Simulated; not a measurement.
**Run report: Zr, geometry relaxation (part 1 of 2)**

- system: Zr (2 atoms in the cell)
- method: DFT, PBE, PAW with the program's default frozen-core files, scalar-relativistic, no spin polarisation

The structure was built on a prototype by a generator; it need not be a known phase. It belongs to a series of runs on one base structure; here: bulk cell relaxed. Figures and captions count atoms from 1; the log counts them from 0 in places.

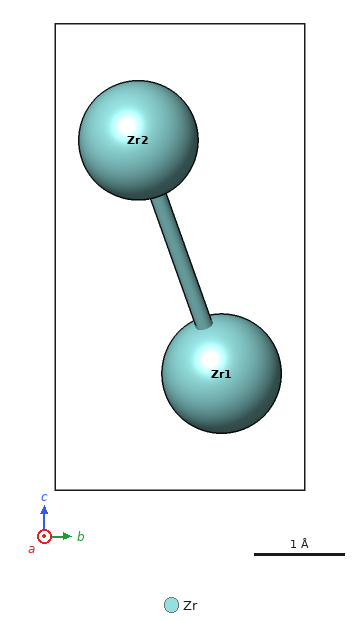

*The structure as given in the input (ball-and-stick view of the cell of the calculation, along the a axis; atoms are numbered from 1 in the order of the input).*

Near neighbours in the crystal (not all of them lie inside the picture): Zr has 12 Zr at 3.20 to 3.22 Å.

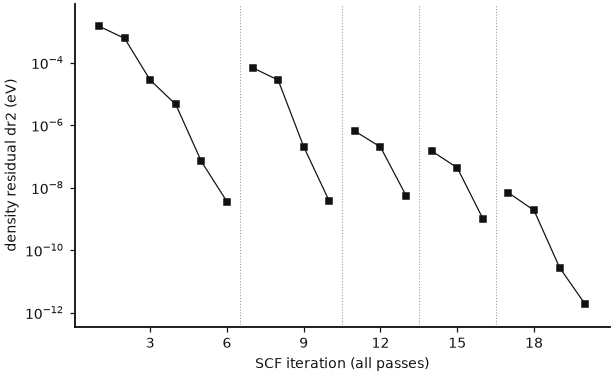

*Convergence of the self-consistent field: density residual dr2 against the SCF iteration. The dotted lines part the SCF passes of the relaxation: geometry steps, rejected trials and re-solves on a re-selected basis.*

The 5 passes take 3 to 6 iterations each, 20 in all.

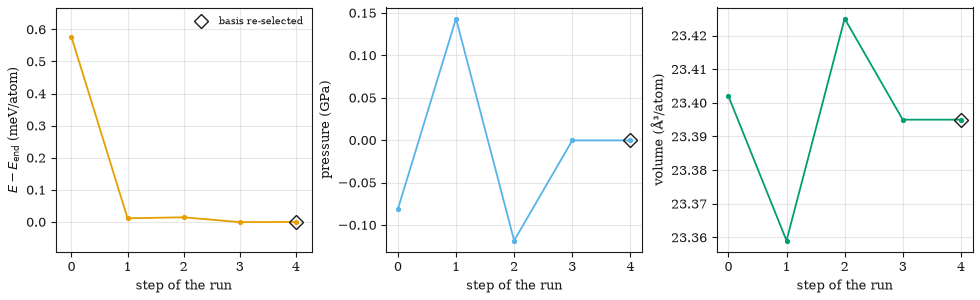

*Progress of the relaxation, step by step (the first geometry is step 0 here and step 1 in the log).*

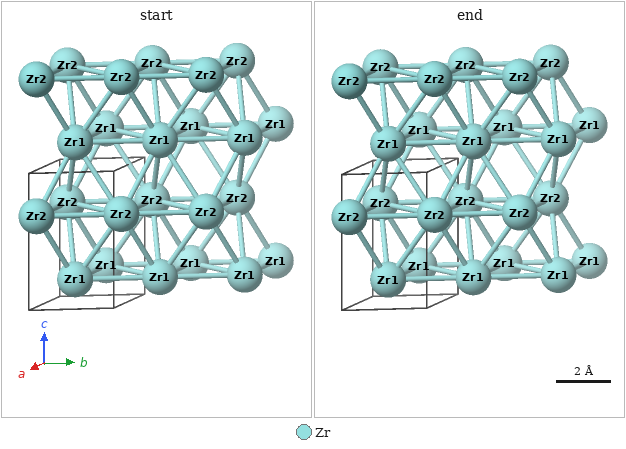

*Before (left) and after (right) the relaxation, at one scale (ball-and-stick view of the cell of the calculation, repeated 2 × 3 × 2, seen slightly off an axis).*

Over 3 geometry steps the energy falls by 0.6 meV per atom. All forces vanish by symmetry, so only the cell relaxes. Pressure: −0.08 GPa at the start and 0.00 GPa at the end. The atoms keep their places relative to the cell (all moves are under 0.005 Å). The drawn cell changes at constant volume: a = b 3.219 → 3.231 Å (+0.4 %), c 5.215 → 5.175 Å (−0.8 %). Among the contacts that change: Zr1–Zr2 3.202 → 3.190 Å, Zr1–Zr1 3.219 → 3.231 Å. The space group stays P6_3/mmc (No. 194). A last SCF at the same geometry on a re-selected plane-wave basis shifts the energy by +0.0 meV per atom. (Atoms are counted from 1 in the order of the input.)

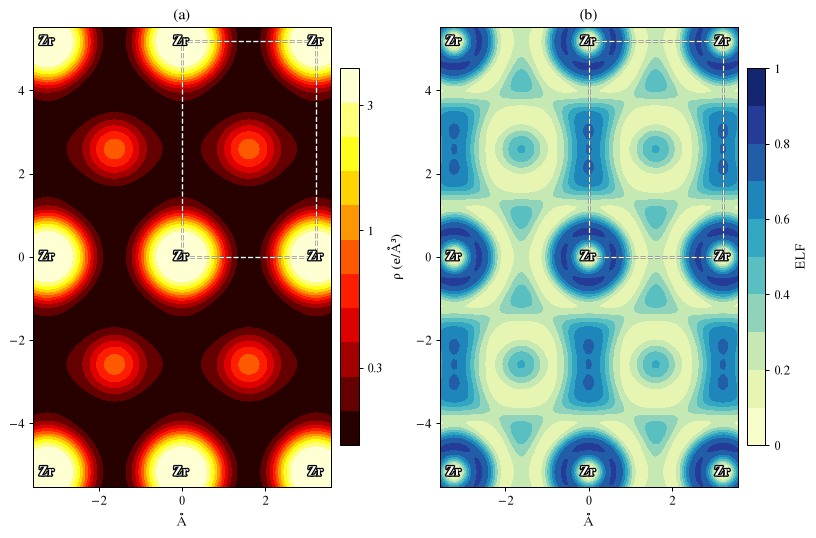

*(a) valence charge density (pseudo); (b) ELF on the (010) plane of the conventional cell.*

The section cuts through Zr sites. Zr–Zr (3.23 Å): the density is about 0.17 e/Å³ at the midpoint; the ELF is about 0.25 at the midpoint; no shared electron pair. Away from the nuclei the density in this plane falls to 0.15 e/Å³ at its lowest.  The strong features right at Zr lie inside the PAW spheres (semicore, d or f shells) and say nothing about bonding. Core electrons are frozen (PAW), so the fields are smoothed inside the atomic spheres.

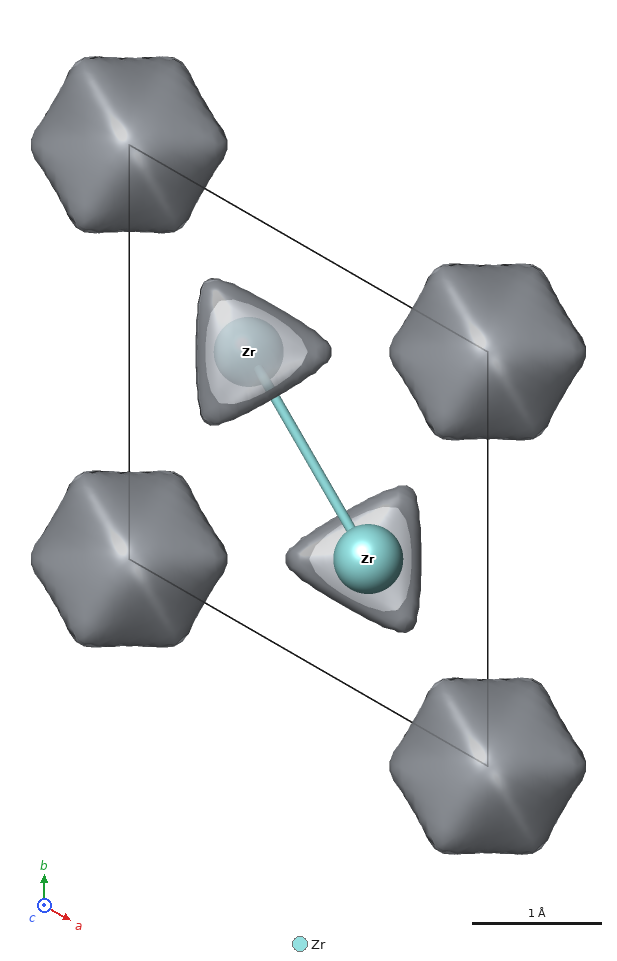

*Isosurface of the electron localisation function at 0.5 (grey), seen along the c axis. Only the valence region is drawn (cores and ρ < 0.01 e/Å³ removed). Sticks mark near contacts. The outline is the cell set on symmetry axes.*

Values along the shortest contacts: Zr–Zr (3.19 Å): the ELF is about 0.20 at the midpoint (no localised pair between them). Zr–Zr (3.23 Å): the ELF is about 0.25 at the midpoint (no shared electron pair).

The input that produced these results follows, with the program's output.

The input:
```yaml
crystal:
  lattice:
    - [3.2191838095, 0.0, 0.0]
    - [-1.6095919048, 2.7878949585, 0.0]
    - [0.0, 0.0, 5.2150777714]
  atoms:
    - { symbol: Zr, position: [0.3333333333, 0.6666666667, 0.25] }
    - { symbol: Zr, position: [0.6666666667, 0.3333333333, 0.75] }
kpoints:
  mp_grid: { grid: [16, 16, 9] }
scf:
  occupations: { method: fermi_dirac, width: 0.08 }
hamiltonian:
  xc: pbe
  pseudopotentials: { kind: paw }
output:
  forces: true
  stress: true
  write_density: true
  write_potential: true
  elf: true
  volumetric_format: npy
relax:
  f_tol: 0.005
  max_steps: 40
  cell: {}
```

Command:
```bash
dft run input.yaml --threads 2 --pin off --max-ram 4096MiB --backend cpu --events-out ev --progress --plain --runs-dir out
```

Output:
```
Engine: dft, x86_64-unknown-linux-gnu
Pseudopotentials: kind: paw
Pseudopotential: Zr, paw, valence charge 12, recommended cutoff 420 eV (normal), Zr.paw
Functional definition: PBE
  parameter kappa = 0.804
  parameter beta = 0.06672455060314922
  exchange = pbe_x(kappa = kappa, mu = beta*pi^2/3)
  correlation = pbe_c(beta = beta)
Crystal: 2 atoms, lattice volume = 46.804 Å³
Basis set: ecut = 420 eV, 941 PW (Γ), exchange–correlation on 48×48×72 points (8 copies of the dense FFT grid, shifted against one another)
Bands: 16, of which v1, the nominal top of the filled ones, is band 12 counted from 1 (11 counted from 0)
Symmetry: 24 space group operations
Space group: P63/mmc (ITA 194), of the structure as read, at distance tolerance 3.6e-5 Å
k-points: 150 of 2304
Non-local potential: Zr, projectors of the file, l = 0: 3, l = 1: 2, l = 2: 2, l = 3: 2
PAW form: soft (Blöchl's): semilocal exchange-correlation on the pseudo side does not see the compensation charge
PAW one-centre angular grid: Zr, 590 points (default); XC on 64 Gauss nodes
Initial density: superposition of atomic densities (neutral atoms: chi_scale 0, normalization atom), corrected by the library's trained network
Initial wavefunctions: pseudopotential atomic-orbital guess
Functional: x = pbe(κ = 0.804, μ = 0.2195149727645171), c = pbe(β = 0.06672455060314922)
SCF iter   1: F=—  HF=-8367.692629 eV  |F-HF|=—  |Δ(HF+E_count)|=         —  Δρ=2.83e-3  dr2=1.46e-3  ethr=1.77e-3  ⟨swp⟩=4.8  Hψ=10181  notcnv=0
preconditioner: auto → Kerker (q_TF=auto, 2.441 Å⁻¹)  [metal: Δε(μ)=0.023 eV  Ē_g=3.128 eV  σ=0.080 eV  W_gap=0.07  n_scr=10 (ndim 8)  ℏωp=15.4 eV  f_vac=0.000  D(μ)=2.03/eV (n_scr^D=22)]
SCF iter   2: F=—  HF=-8367.691758 eV  |F-HF|=—  |Δ(HF+E_count)|=   8.72e-4  Δρ=1.71e-3  dr2=5.97e-4  ethr=6.06e-6  ⟨swp⟩=2.8  Hψ=5302  notcnv=0
SCF iter   3: F=—  HF=-8367.692076 eV  |F-HF|=—  |Δ(HF+E_count)|=   3.18e-4  Δρ=2.98e-4  dr2=2.76e-5  ethr=2.49e-6  ⟨swp⟩=3.0  Hψ=4313  notcnv=0
SCF iter   4: F=—  HF=-8367.692073 eV  |F-HF|=—  |Δ(HF+E_count)|=   3.34e-6  Δρ=1.11e-4  dr2=4.56e-6  ethr=1.15e-7  ⟨swp⟩=2.6  Hψ=3999  notcnv=0
iter 5 did not close the SCF: its close was put off for the readings that it lacked (scf_convergence_deferred on its scf_iter line)
SCF iter   5: F=-8367.692072 eV  HF=-8367.692072 eV  |F-HF|=4.22e-9  |Δ(HF+E_count)|=   5.48e-7  Δρ=1.46e-5  dr2=6.85e-8  ethr=1.90e-8  ⟨swp⟩=2.9  Hψ=4358  notcnv=0
SCF iter   6: F=-8367.692072 eV  HF=-8367.692072 eV  |F-HF|=1.34e-9  |Δ(HF+E_count)|=   8.19e-9  Δρ=3.26e-6  dr2=3.55e-9  ethr=2.85e-10  ⟨swp⟩=4.9  Hψ=13292  notcnv=0
SCF 1 converged in 6 iterations: F = -8367.692072 eV  dr2 = 3.55e-9
  greatest PAW one-centre occupation: 0.996 electrons in one spin orbital (limit 2), on the Zr atom at site 1 (counted from 0), in its partial waves of l = 0
relax step   1: F+E_penalty+E_count = -8367.69207207 eV  Δ(F+E_penalty+E_count) = +0.000e0 eV  max|allowed force component| = 5.551e-17 eV/Å  Δτ_max = 0.0000 Å  P = -0.081 GPa  Ω = 46.804 Å³  (6 SCF iters, dr2 threshold 1.00e-7 eV, accepted)
Crystal: 2 atoms, lattice volume = 46.718 Å³
Initial density: handed on by an earlier stage of this run
Initial wavefunctions: those handed on with the density
iter 1 solved again at ethr=1.93e-7 eV; its pass at ethr=3.10e-3 eV (dr2=4.63e-5 eV) is discarded
SCF iter   1: F=—  HF=-8367.693216 eV  |F-HF|=—  |Δ(HF+E_count)|=         —  Δρ=4.51e-4  dr2=6.87e-5  ethr=1.93e-7  ⟨swp⟩=2.8  Hψ=17112  notcnv=0
preconditioner: auto → Kerker (q_TF=auto, 2.442 Å⁻¹)  [metal: Δε(μ)=0.015 eV  Ē_g=3.135 eV  σ=0.080 eV  W_gap=0.05  n_scr=10 (ndim 8)  ℏωp=15.4 eV  f_vac=0.000  D(μ)=1.99/eV (n_scr^D=22)]
SCF iter   2: F=—  HF=-8367.693207 eV  |F-HF|=—  |Δ(HF+E_count)|=   9.58e-6  Δρ=2.70e-4  dr2=2.76e-5  ethr=1.93e-7  ⟨swp⟩=1.0  Hψ=2400  notcnv=0
SCF iter   3: F=—  HF=-8367.693201 eV  |F-HF|=—  |Δ(HF+E_count)|=   5.73e-6  Δρ=2.85e-5  dr2=2.02e-7  ethr=1.15e-7  ⟨swp⟩=2.0  Hψ=2845  notcnv=0
SCF iter   4: F=-8367.693201 eV  HF=-8367.693201 eV  |F-HF|=2.28e-9  |Δ(HF+E_count)|=   2.58e-8  Δρ=3.95e-6  dr2=3.63e-9  ethr=8.33e-10  ⟨swp⟩=7.0  Hψ=13721  notcnv=0
SCF 2 converged in 4 iterations: F = -8367.693201 eV  dr2 = 3.63e-9
relax step   2: F+E_penalty+E_count = -8367.69320104 eV  Δ(F+E_penalty+E_count) = -1.129e-3 eV  max|allowed force component| = 5.089e-17 eV/Å  Δτ_max = 0.0000 Å  P = +0.143 GPa  Ω = 46.718 Å³  energy of the carried Pulay correction = +1.195e-5 eV  (4 SCF iters, dr2 threshold 2.00e-7 eV, accepted)
Crystal: 2 atoms, lattice volume = 46.850 Å³
iter 1 solved again at ethr=2.57e-9 eV; its pass at ethr=3.10e-3 eV (dr2=6.17e-7 eV) is discarded
SCF iter   1: F=—  HF=-8367.693197 eV  |F-HF|=—  |Δ(HF+E_count)|=         —  Δρ=5.15e-5  dr2=6.39e-7  ethr=2.57e-9  ⟨swp⟩=3.2  Hψ=16547  notcnv=0
preconditioner: auto → Kerker (q_TF=auto, 2.440 Å⁻¹)  [metal: Δε(μ)=0.007 eV  Ē_g=3.127 eV  σ=0.080 eV  W_gap=0.02  n_scr=10 (ndim 8)  ℏωp=15.3 eV  f_vac=0.000  D(μ)=1.99/eV (n_scr^D=22)]
SCF iter   2: F=—  HF=-8367.693195 eV  |F-HF|=—  |Δ(HF+E_count)|=   1.67e-6  Δρ=2.83e-5  dr2=1.98e-7  ethr=2.57e-9  ⟨swp⟩=2.0  Hψ=3143  notcnv=0
SCF iter   3: F=-8367.693195 eV  HF=-8367.693195 eV  |F-HF|=4.09e-10  |Δ(HF+E_count)|=   6.04e-8  Δρ=3.76e-6  dr2=5.51e-9  ethr=2.23e-10  ⟨swp⟩=5.1  Hψ=14848  notcnv=0
SCF 3 converged in 3 iterations: F = -8367.693195 eV  dr2 = 5.51e-9
relax step   3: F+E_penalty+E_count = -8367.69319528 eV  Δ(F+E_penalty+E_count) = +5.760e-6 eV  max|allowed force component| = 3.816e-17 eV/Å  Δτ_max = 0.0000 Å  P = -0.118 GPa  Ω = 46.850 Å³  energy of the carried Pulay correction = -2.680e-6 eV  (3 SCF iters, dr2 threshold 5.35e-8 eV, accepted)
Crystal: 2 atoms, lattice volume = 46.790 Å³
iter 1 solved again at ethr=5.55e-10 eV; its pass at ethr=3.10e-3 eV (dr2=1.33e-7 eV) is discarded
```

The run behind this (2 atoms in its input) took 12 s of wall time on 2 threads of Intel Xeon Platinum 8375C (Ice Lake), with a peak memory of 0.46 GiB. The host was shared, so the time is rough. The program was a development build.
